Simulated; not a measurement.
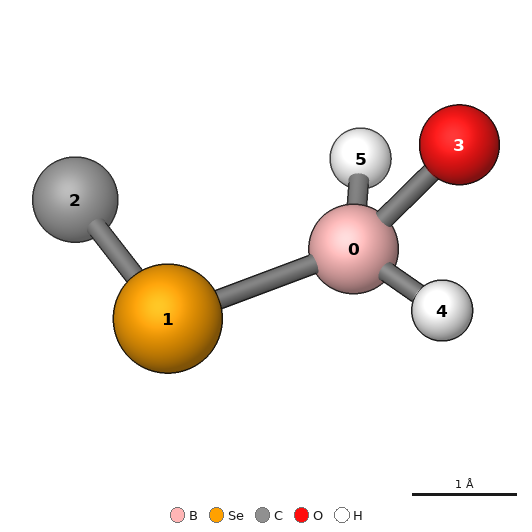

The picture shows the input geometry. Atoms are numbered from 0, in the order of the input.

Input:

```yaml
crystal:
  periodic: [false, false, false]
  atoms:
    - {symbol: B, position_ang: [-0.469429, 1.052569, -0.225676]}
    - {symbol: Se, position_ang: [0.551913, -0.370151, -1.177061]}
    - {symbol: C, position_ang: [0.645699, -1.430938, 0.281000]}
    - {symbol: O, position_ang: [-0.197279, 2.326916, 0.517272]}
    - {symbol: H, position_ang: [-0.699765, 1.948898, -0.964109]}
    - {symbol: H, position_ang: [-0.744952, 0.905211, 0.913611]}
basis:
  gaussian: {orbitals: def2-SVP}
total_charge: 1
hamiltonian: {xc: pbe, dispersion: d4}
relax: {f_tol: 0.03, max_steps: 250}
```

It was started with:

```sh
dft run in.yaml --threads 2 --pin off --events-out ev --progress --plain --max-ram 4352MiB
```

What the program printed (its end):

```
917 factors; their error is unknown
mean field -69109.18632231 eV, -2539.7157534560 hartree, gradient 2.3e-5 eV, S^2 0.000000; 1 other end points of the search recorded, 0 dependent functions left out
the calculation of the forces begins
reference -69109.18635356 eV, -2539.7157546044 hartree; 27, 27 occupied and 57, 57 virtual orbitals, 917 factors
Total energy: -69109.28192474 eV, -2539.7192667806 hartree
Atom 0 at    -0.457827     1.247061    -0.256790 Å, force     0.001502    -0.005055    -0.018083 eV/Å
Atom 1 at     1.025235    -1.432288    -1.254671 Å, force     0.004799    -0.009448    -0.006118 eV/Å
Atom 2 at     0.291408    -0.092783    -0.646259 Å, force    -0.004282     0.009713     0.012331 eV/Å
Atom 3 at    -0.623651     1.686761     0.986697 Å, force    -0.000929     0.002408     0.006904 eV/Å
Atom 4 at    -0.879449     1.854773    -1.221583 Å, force    -0.001906     0.003384     0.001253 eV/Å
Atom 5 at    -0.269529     1.168981     1.737644 Å, force     0.000817    -0.001002     0.003711 eV/Å
Dipole moment:     0.072689    -0.097693     0.224003 e Å
```

The run behind this (6 atoms in its input) needed 13 s of wall time on 2 threads of AMD EPYC 9R45. The host was shared with other jobs. The program was a development build.
